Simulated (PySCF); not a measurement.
Single-point calculation of CF4

- system: CF4, multiplicity 3
- method: M06-2X/aug-cc-pVDZ, UKS (PySCF 2.14.0)

The geometry is that of the parent species in another charge or spin state. The geometry comes from this level: PBE0-D4/def2-TZVP.

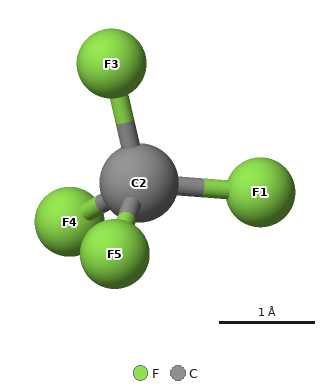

Fig. 1: The input geometry (ball-and-stick view, seen at a tilt; atoms are numbered from 1 in the order of the input). Bond lengths as drawn: C–F 1.32 Å.

### Input file (input.py)
```python
from pyscf import gto, dft

system = gto.Mole()
system.atom = '''
F   -0.850100   0.025300   0.989500
C    0.010000  -0.014700  -0.008300
F    1.157500  -0.501300   0.420100
F   -0.464000  -0.786000  -0.966200
F    0.196600   1.203000  -0.476700
'''
system.basis = 'aug-cc-pvdz'
system.verbose = 3
system.max_memory = 1860
system.spin = 2
system.charge = 0
system.build()

mf = dft.UKS(system)
mf.xc = 'm06-2x'
mf.grids.level = 5
mf.conv_tol = 1e-10
mf.kernel()
if not mf.converged:
    mf = mf.newton().run(mf.mo_coeff, mf.mo_occ)

e_tot = mf.e_tot
print('E(%s) = %.9f' % ('M06-2X', e_tot))
```

Command:
```bash
OMP_NUM_THREADS=1 python input.py
```

### What the program printed
```
[file] SyntaxWarning: invalid escape sequence '\W'
  S = {(paw_set(r)[0], bool(re.search(r"spin_orbit\W+true|paw_fr", str((r.get("files") or {}).get("input") or "")) or re.search("(?i)spin.orbit\W+(value\W+)?(true|yes)|value\W+spin-orbit", json.dumps(r.get("inputs"), default=str)))) for r in records}

WARN: HOMO 0.016686361839569 >= LUMO -0.517624727082497

WARN: HOMO -0.14188851302109 >= LUMO -0.56151446169351

WARN: HOMO -0.0838329064572294 >= LUMO -0.456727098933865

WARN: HOMO -0.0938425662038682 >= LUMO -0.456253643171896

WARN: HOMO -0.100441977931274 >= LUMO -0.45182405298778

WARN: HOMO -0.102171406142581 >= LUMO -0.45197744864075

WARN: HOMO -0.102431319736872 >= LUMO -0.452773781443966

WARN: HOMO -0.101933432540002 >= LUMO -0.451898538201643

WARN: HOMO -0.101868673831863 >= LUMO -0.452326640791797

WARN: HOMO -0.101816301816234 >= LUMO -0.452347492906698

WARN: HOMO -0.101776453382058 >= LUMO -0.452262399645503

WARN: HOMO -0.101777488496155 >= LUMO -0.452177035899758

WARN: HOMO -0.101906369521914 >= LUMO -0.451785796468222

WARN: HOMO -0.101487400602389 >= LUMO -0.451849238706455

WARN: HOMO -0.101629345318979 >= LUMO -0.451377088877496

WARN: HOMO -0.101484155828452 >= LUMO -0.451492173226588

WARN: HOMO -0.101337539037781 >= LUMO -0.451412675806816

WARN: HOMO -0.10129432749439 >= LUMO -0.451475057402097

WARN: HOMO -0.101358686970822 >= LUMO -0.451444823410299

WARN: HOMO -0.10123555941479 >= LUMO -0.451475707022362

WARN: HOMO -0.101509176667219 >= LUMO -0.451358657724775

WARN: HOMO -0.101477951535775 >= LUMO -0.451381101031862

WARN: HOMO -0.101471755840286 >= LUMO -0.451354688522716

WARN: HOMO -0.101461154790187 >= LUMO -0.451345864107837

WARN: HOMO -0.10147545395476 >= LUMO -0.451350618785948

WARN: HOMO -0.101422229684027 >= LUMO -0.451262760448047

WARN: HOMO -0.101469958257756 >= LUMO -0.451302454127249

WARN: HOMO -0.101506460158597 >= LUMO -0.451329017539961

WARN: HOMO -0.101515091090035 >= LUMO -0.451374221945898

WARN: HOMO -0.101350373260797 >= LUMO -0.451412238088158

WARN: HOMO -0.101343999050508 >= LUMO -0.451302174573184

WARN: HOMO -0.101434785920683 >= LUMO -0.44919842834252

WARN: HOMO -0.101369771651126 >= LUMO -0.450390705714635

WARN: HOMO -0.101525143003397 >= LUMO -0.448312386884329

WARN: HOMO -0.101361536137715 >= LUMO -0.449616248533403

WARN: HOMO -0.101409334468325 >= LUMO -0.44886340686713

WARN: HOMO -0.101195597884293 >= LUMO -0.450853931192677

WARN: HOMO -0.101124020227428 >= LUMO -0.451266739429973

WARN: HOMO -0.101119133874783 >= LUMO -0.450899660331938

WARN: HOMO -0.101181835368208 >= LUMO -0.44946567083353

WARN: HOMO -0.101073467175312 >= LUMO -0.449909257593903

WARN: HOMO -0.101088715678122 >= LUMO -0.449179754004308

WARN: HOMO -0.101090597407863 >= LUMO -0.447930013224277

WARN: HOMO -0.101007804270681 >= LUMO -0.450309988661761

WARN: HOMO -0.101192682782409 >= LUMO -0.445390658497832

WARN: HOMO -0.10123752556374 >= LUMO -0.445576333021534

WARN: HOMO -0.101070494976238 >= LUMO -0.448129360684324

WARN: HOMO -0.10101566358522 >= LUMO -0.449964346111011

WARN: HOMO -0.100992554944783 >= LUMO -0.450930026588667

WARN: HOMO -0.101035333050608 >= LUMO -0.449146746836807

SCF not converged.
SCF energy = -436.93767661529 after 50 cycles  <S^2> = 2.0109426  2S+1 = 3.0072862

WARN: HOMO -0.101029443381244 >= LUMO -0.449370532160232

WARN: HOMO -0.10107548489979061 > LUMO -0.4493703694050706 was found in the canonicalized orbitals.

converged SCF energy = -436.937684275546  <S^2> = 2.0108947  2S+1 = 3.0072544
E(M06-2X) = -436.937684276
```

### Summary

```csv
quantity,value
outcome,converged
total energy,−436.937684 hartree
basis functions,115
⟨S²⟩,2.011
dipole moment,2.60 D
hardware,"1 thread of Intel Xeon (Sapphire Rapids), 32 GiB of memory available, shared host"
wall time,7.5 min
peak memory,1 GiB
```

### Remarks

Further notes kept with the run: occupied level above an empty one.
